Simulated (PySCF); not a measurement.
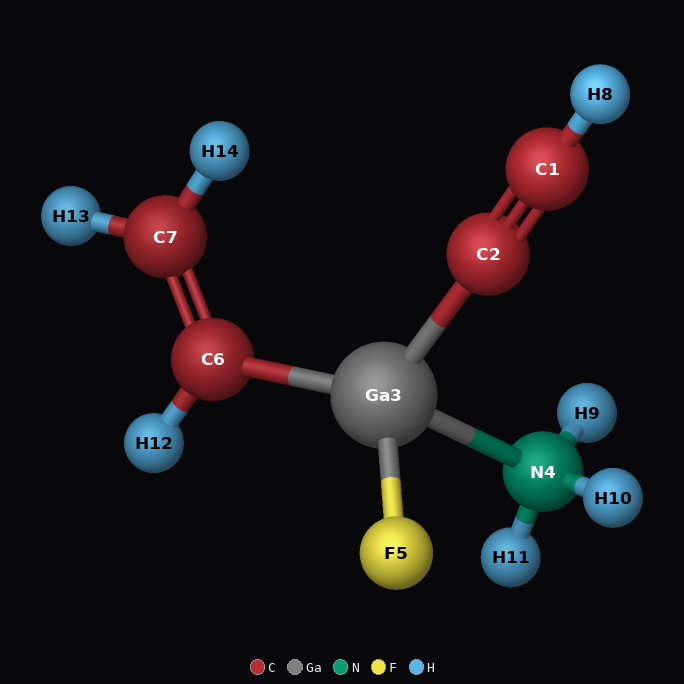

The computed structure is the end point of a GFN2-xTB optimisation. No frequency run is at hand to confirm it as a minimum. Properties computed with B3LYP/pcJ-1 (pcSseg-1 on Ga) indirect spin-spin coupling, non-relativistic, gas phase (PySCF 2.14.0). Isotopes: 13C, 19F, 1H, 15N.

Give the spin–spin coupling constants of these pairs, with the number of bonds between them: N4/H11, C2/N4, N4/C6, F5/C6, C1/F5, F5/H12.

```tsv
pair	bonds apart	J (Hz)
N4, H11	1	−71.3
C2, N4	2	−6.5
N4, C6	2	−3.3
F5, C6	2	17.8
C1, F5	3	1.7
F5, H12	3	−3.9
```

Density functionals are unreliable for couplings to fluorine, so those rows may be far off.

The geometry is semi-empirical. Around Ga such bond lengths and angles can be off by a tenth of an ångström or more and by several degrees, and values that hang on the shape move with them.

Run time: the PySCF run behind this (14 atoms in its input) took 2.7 min of wall time on one thread of Arm Neoverse N1, with a peak memory of 1.1 GiB. The host was shared with other jobs, which can slow a run.
